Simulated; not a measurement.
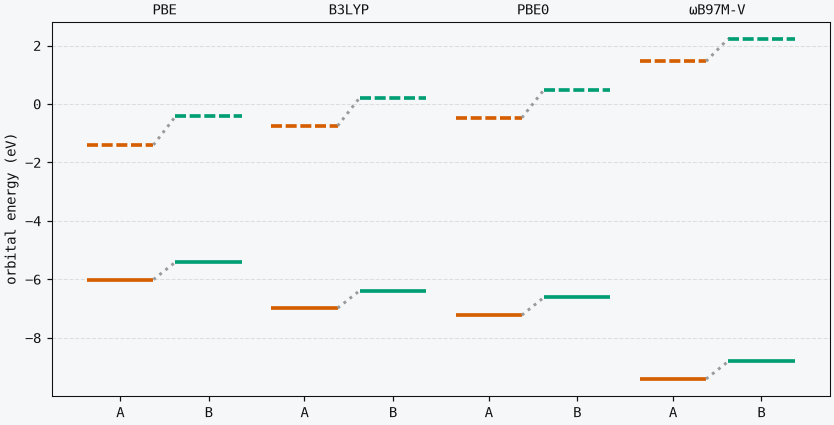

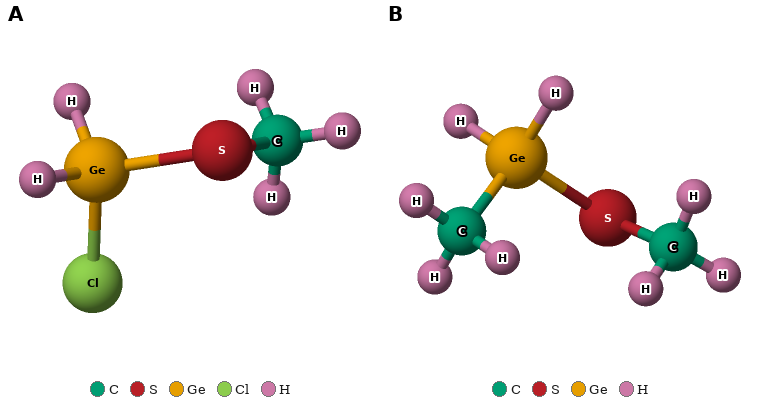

One change: A, CH₅ClGeS (SMILES C[S][GeH2][Cl]), becomes B, C₂H₈GeS (SMILES C[S][GeH2][CH3]). Cl on Ge is replaced by CH₃. HOMO (solid) and LUMO (dashed) computed in def2-TZVPP at PBE0-D4/def2-TZVP geometries, both minima by their frequencies, gas phase. Empty levels above zero depend strongly on the basis.

> What does the change do to HOMO and LUMO?

PBE: the HOMO rises by 0.60 eV, the LUMO rises by 0.98 eV, and the separation goes from 4.60 to 4.98 eV. B3LYP: the HOMO rises by 0.60 eV, the LUMO rises by 0.97 eV, and the separation goes from 6.23 to 6.60 eV. PBE0: the HOMO rises by 0.61 eV, the LUMO rises by 0.96 eV, and the separation goes from 6.75 to 7.10 eV. ωB97M-V: the HOMO rises by 0.60 eV, the LUMO rises by 0.77 eV, and the separation goes from 10.87 to 11.04 eV.

> Do the functionals agree on the effect?

They agree on the direction for both levels; the HOMO shift lies between 0.60 and 0.61 eV and the LUMO shift between 0.77 and 0.98 eV, while the separations themselves differ by up to 6.3 eV between functionals.

Known limits of this run: one conformer of each flexible molecule.
